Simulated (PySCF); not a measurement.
**C4H6Se: NMR shifts, electronic excitations and K edges in gas and solvents**

Aim: compute the NMR shifts, electronic excitations and K edges of C4H6Se (`C1=C[Se]CC1`), and see what a dielectric continuum does where one was used.

Programs: PySCF 2.14.0, with density-fitted response routines of our own. Each step states its level of theory. These are calculated values for one molecule, in the gas phase or a continuum, unless marked as measured. Atoms count from 0, in the outputs and in this text.

## Step 1: Starting geometry

11 atoms, charge 0, multiplicity 1; geometry from: GFN2-xTB. The atoms were then displaced at random by about 0.01 Å, so the start is not that level's minimum.

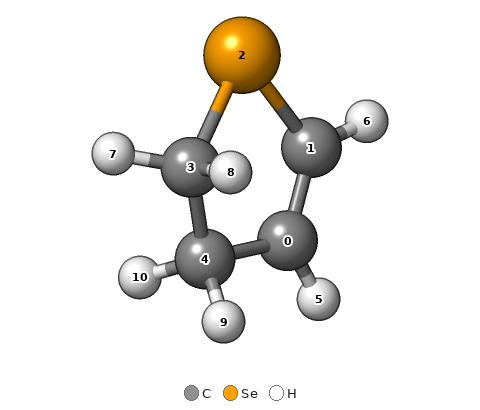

The starting geometry (carbon grey, selenium orange, hydrogen white), atoms numbered.

## Step 2: Optimising the geometry at PBE0-D3(BJ)/def2-SVP

Job settings and geometry (Å):

```
{"job": {"xc": "PBE0", "basis": "def2-SVP", "d3": "d3bj", "grid": 1, "shake": 0.01, "kind": "geom"}, "charge": 0, "multiplicity": 1}
C      0.920250    -0.723080     0.232990
C      1.541930     0.415480    -0.064860
Se     0.428300     1.850710    -0.643740
C     -1.056860     0.724210    -0.109890
C     -0.588660    -0.721640     0.014100
H      1.390390    -1.592510     0.556480
H      2.620020     0.576280    -0.005750
H     -1.864320     0.836400    -0.853330
H     -1.448160     1.115970     0.869080
H     -1.091030    -1.219290     0.864420
H     -0.813750    -1.288360    -0.875160
```

On the command line:

```
$ OMP_NUM_THREADS=1 python probes_run.py task.json out
```

The driver reads the jobs from task.json and runs them one after another.

Log:

```text
step   0  E = -2556.69195167  max force = 0.036949
step   1  E = -2556.69581280  max force = 0.010171
step   2  E = -2556.69624061  max force = 0.004246
step   3  E = -2556.69629370  max force = 0.003288
step   4  E = -2556.69638978  max force = 0.000416
step   5  E = -2556.69639326  max force = 0.000148
optimisation converged
```

It took 24 s on 1 thread of Intel Xeon 6975P-C, shared host; peak memory 0.52 GiB.

Along the way:

```
step  energy from step 0 (eV)  largest force component (eV/Å)
   0                   0.0000                          1.9000
   1                  -0.1051                          0.5230
   2                  -0.1167                          0.2183
   3                  -0.1182                          0.1691
   4                  -0.1208                          0.0214
   5                  -0.1209                          0.0076
```

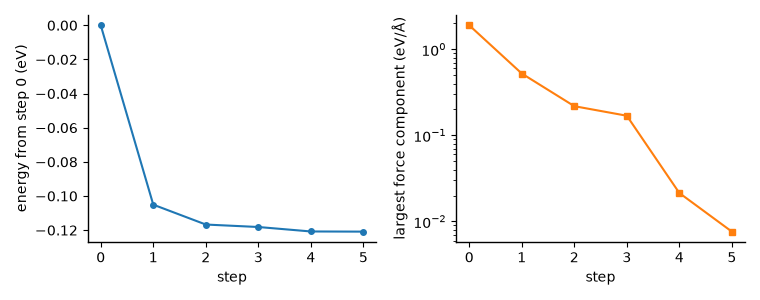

Energy and force, step by step.

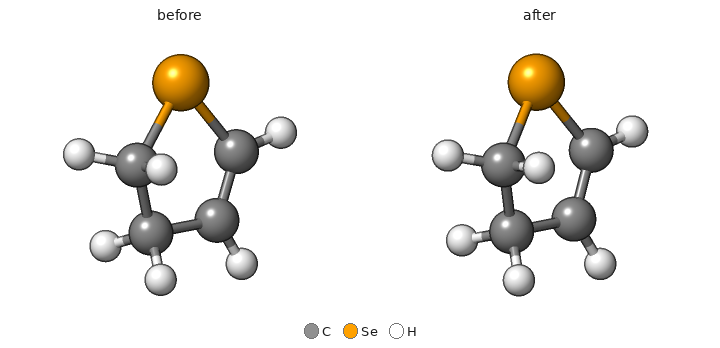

The geometry before (left) and after (right).

Distances of close pairs at the start and the end, largest changes first:

```
  bond  before (Å)  after (Å)  change (Å)
 C0–H5       1.040      1.093      +0.053
Se2–C3       1.939      1.969      +0.030
C4–H10       1.078      1.107      +0.029
 C3–H8       1.125      1.100      -0.025
 C0–C4       1.525      1.504      -0.021
C1–Se2       1.907      1.897      -0.010
 C0–C1       1.331      1.337      +0.006
 C3–H7       1.103      1.098      -0.006
```

The end geometry stands in the next job.

```
                         at the end point                value
  point group (found at 0.08 Å tolerance)                   C1
rotational constants (GHz, main isotopes)  6.549, 2.990, 2.142
                        dipole moment (D)                 1.49
```

## Step 3: Shielding tensors: PBE0/pcSseg-1 in benzene

Job settings and geometry (Å):

```
{"job": {"kind": "nmr", "xc": "PBE0", "basis": "pcSseg-1", "solvent": "benzene", "pop": true}, "charge": 0, "multiplicity": 1}
C      0.885602    -0.736736     0.175704
C      1.541230     0.363700    -0.207922
Se     0.423530     1.792375    -0.762233
C     -1.053682     0.763861     0.034994
C     -0.611676    -0.697986     0.039064
H      1.405528    -1.643470     0.496766
H      2.625894     0.481334    -0.243508
H     -1.972948     0.940554    -0.538486
H     -1.191681     1.142503     1.058565
H     -1.122263    -1.253687     0.842532
H     -0.895400    -1.189801    -0.911725
```

Level: GIAO PBE0/pcSseg-1 NMR shielding, non-relativistic, IEF-PCM benzene.

Log:

```text
coarse grid: 42888 points
cycle   1  E = -2556.7885598381  dE = -4.412e-01  |g| = 7.009e-01  |ddm| = 3.192e+00
cycle   2  E = -2556.7840894318  dE =  4.470e-03  |g| = 4.977e-01  |ddm| = 5.394e-01
cycle   3  E = -2556.8104185934  dE = -2.633e-02  |g| = 1.662e-01  |ddm| = 4.726e-01
cycle   4  E = -2556.8169306392  dE = -6.512e-03  |g| = 3.935e-02  |ddm| = 2.015e-01
cycle   5  E = -2556.8173034487  dE = -3.728e-04  |g| = 1.316e-02  |ddm| = 4.005e-02
cycle   6  E = -2556.8173483343  dE = -4.489e-05  |g| = 1.835e-03  |ddm| = 1.210e-02
cycle   7  E = -2556.8173490598  dE = -7.254e-07  |g| = 6.781e-04  |ddm| = 1.913e-03
final grid: 90144 points
cycle   8  E = -2556.8173532831  dE =  3.201e-08  |g| = 8.416e-04  |ddm| = 1.794e-03
cycle   9  E = -2556.8173531468  dE =  1.363e-07  |g| = 1.124e-03  |ddm| = 1.622e-03
cycle  10  E = -2556.8173534463  dE = -2.995e-07  |g| = 1.373e-04  |ddm| = 9.276e-04
cycle  11  E = -2556.8173534506  dE = -4.331e-09  |g| = 1.383e-05  |ddm| = 1.010e-04
cycle  12  E = -2556.8173534507  dE = -5.411e-11  |g| = 6.377e-06  |ddm| = 2.192e-05
converged SCF energy = -2556.8173534507

GIAO shielding tensors (ppm)
atom      isotropic    diamagn.    paramagn.     s11        s22        s33       span
  0 C       51.730     253.729    -201.999    -47.840     70.321    132.710    180.551
  1 C       45.585     253.764    -208.180    -53.421     61.965    128.210    181.631
  2 Se    1470.464    2997.520   -1527.056   1060.772   1224.366   2126.253   1065.481
  3 C      148.932     245.614     -96.682    105.105    168.140    173.551     68.446
  4 C      145.299     245.578    -100.279    116.963    155.201    163.732     46.769
  5 H       25.412      29.780      -4.368     23.133     23.748     29.355      6.222
  6 H       24.867      29.618      -4.751     22.426     24.618     27.556      5.129
  7 H       28.321      28.316       0.005     23.032     26.122     35.809     12.778
  8 H       28.116      28.593      -0.477     21.013     26.896     36.439     15.426
  9 H       28.493      28.721      -0.228     23.795     26.134     35.550     11.755
 10 H       28.543      28.449       0.095     23.828     26.340     35.462     11.634
```

Wall time 9.8 s (1 thread of Intel Xeon 6975P-C, shared host); peak memory 0.86 GiB.

Shifts follow as δ = σ(reference) − σ, with reference shieldings (ppm) from runs at the same level and on the same kind of geometry: 1H TMS 31.25, 13C TMS 184.9, 77Se Me2Se 1793. The references are single molecules in the same continuum. Atoms listed in one row are averaged.

```
  atoms                                   environment  σ (ppm)  δ (ppm)
     C1                                     alkene CH     45.6    139.3
     C0                                     alkene CH     51.7    133.1
     C4                               allylic sp3 CH2    145.3     39.6
     C3                          sp3 CH2 bonded to Se    148.9     35.9
     H6                      hydrogen on an alkene CH    24.87     6.39
     H5                      hydrogen on an alkene CH    25.41     5.84
 H7, H8           hydrogen on an sp3 CH2 bonded to Se    28.22     3.04
H9, H10                hydrogen on an allylic sp3 CH2    28.52     2.74
    Se2  selenium bonded to 2 C, in a 5-membered ring     1470      323
```

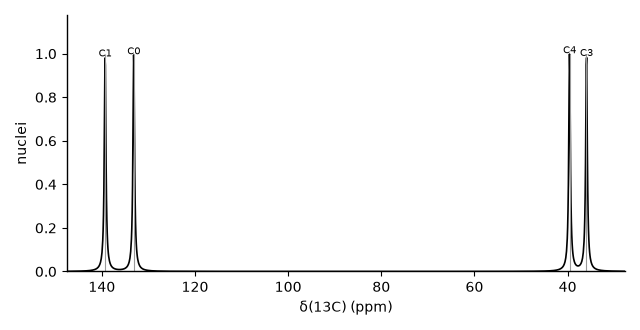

13C lines at the computed shifts, without couplings. Lines are broadened to a width of 0.41 ppm (Lorentzian).

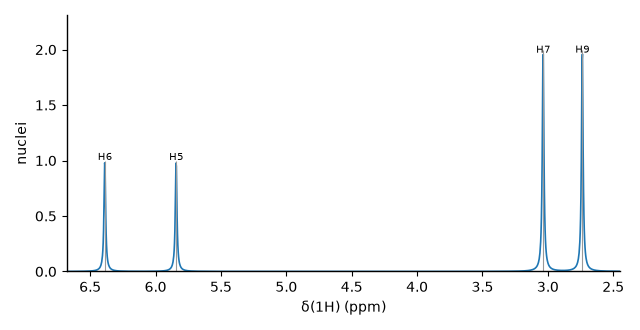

1H lines at the computed shifts, without couplings. Lines are broadened to a width of 0.01 ppm (Lorentzian).

The run also stored atomic charges by several schemes (e):

```
atoms  Mulliken    IAO  Hirshfeld  ESP fit
   C0     -0.17  -0.18      -0.07    -0.09
   C1     -0.19  -0.30      -0.09    -0.37
  Se2     -0.06   0.16       0.02    -0.07
   C3     -0.27  -0.36      -0.08    -0.27
   C4     -0.18  -0.26      -0.07    -0.07
```

Mulliken charges:

```
atom  value (e)
  C0      -0.17
  C1      -0.19
 Se2      -0.06
  C3      -0.27
  C4      -0.18
  H5       0.12
  H6       0.14
  H7       0.16
  H8       0.16
  H9       0.14
 H10       0.15
```

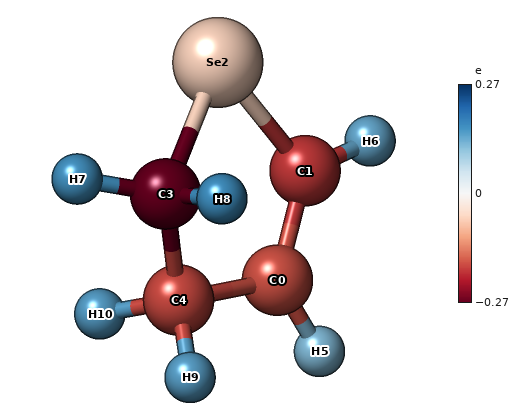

Mulliken charges, as colours on the atoms.

Mayer bond orders: C0–C1 1.82, C1–Se2 1.05, Se2–C3 1.00, C3–C4 1.01, C4–C0 1.03.

Ring of atoms C0, C1, Se2, C3, C4: NICS(0) -5.8, NICS(1) -3.6, NICS(1)zz -1.8 ppm (means of both faces).

## Step 4: Nuclear shieldings: PBE0/pcSseg-1 in dimethylsulfoxide

The job, as its differences from that of step 3:

```diff
@@ -1,2 +1,2 @@
-{"job": {"kind": "nmr", "xc": "PBE0", "basis": "pcSseg-1", "solvent": "benzene", "pop": true}, "charge": 0, "multiplicity": 1}
+{"job": {"kind": "nmr", "xc": "PBE0", "basis": "pcSseg-1", "solvent": "dimethylsulfoxide", "pop": false}, "charge": 0, "multiplicity": 1}
 C      0.885602    -0.736736     0.175704
```

With the program's defaults for keys left out, this is: GIAO PBE0/pcSseg-1 NMR shielding, non-relativistic, IEF-PCM dimethylsulfoxide.

Log:

```text
coarse grid: 42888 points
cycle   1  E = -2556.7919686005  dE = -4.444e-01  |g| = 6.997e-01  |ddm| = 3.192e+00
cycle   2  E = -2556.7884837564  dE =  3.485e-03  |g| = 4.931e-01  |ddm| = 5.269e-01
cycle   3  E = -2556.8147337327  dE = -2.625e-02  |g| = 1.531e-01  |ddm| = 4.435e-01
cycle   4  E = -2556.8199779371  dE = -5.244e-03  |g| = 3.416e-02  |ddm| = 1.699e-01
cycle   5  E = -2556.8202504381  dE = -2.725e-04  |g| = 1.060e-02  |ddm| = 3.114e-02
cycle   6  E = -2556.8202788970  dE = -2.846e-05  |g| = 1.855e-03  |ddm| = 9.933e-03
cycle   7  E = -2556.8202796434  dE = -7.464e-07  |g| = 6.518e-04  |ddm| = 1.872e-03
final grid: 90144 points
cycle   8  E = -2556.8202837391  dE =  3.011e-08  |g| = 8.202e-04  |ddm| = 1.720e-03
cycle   9  E = -2556.8202836156  dE =  1.235e-07  |g| = 1.084e-03  |ddm| = 1.489e-03
cycle  10  E = -2556.8202838944  dE = -2.788e-07  |g| = 1.120e-04  |ddm| = 8.344e-04
cycle  11  E = -2556.8202838971  dE = -2.703e-09  |g| = 1.081e-05  |ddm| = 8.194e-05
cycle  12  E = -2556.8202838971  dE = -4.002e-11  |g| = 6.447e-06  |ddm| = 1.888e-05
converged SCF energy = -2556.8202838971

GIAO shielding tensors (ppm)
atom      isotropic    diamagn.    paramagn.     s11        s22        s33       span
  0 C       48.956     253.806    -204.850    -51.458     65.147    133.180    184.639
  1 C       47.332     253.902    -206.570    -51.463     65.176    128.283    179.746
  2 Se    1501.037    2997.919   -1496.882   1108.862   1239.105   2155.144   1046.282
  3 C      148.596     245.614     -97.018    103.365    168.256    174.169     70.804
  4 C      145.140     245.571    -100.431    116.668    154.934    163.819     47.151
  5 H       25.200      29.660      -4.460     22.958     23.583     29.060      6.102
  6 H       24.816      29.569      -4.754     22.201     24.552     27.694      5.493
  7 H       28.149      28.101       0.048     22.776     25.946     35.725     12.949
  8 H       28.036      28.469      -0.433     20.915     26.790     36.404     15.490
  9 H       28.345      28.504      -0.159     23.609     25.951     35.476     11.867
 10 H       28.502      28.359       0.143     23.812     26.260     35.436     11.624
```

Wall time 8.7 s (1 thread of Intel Xeon 6975P-C, shared host); peak memory 0.87 GiB.

Key values: δ C1 138.2, C0 136.5, C4 40.3, C3 36.9, H6 6.42, H5 6.04 ppm.

(Part 1 of 2 ends here.)
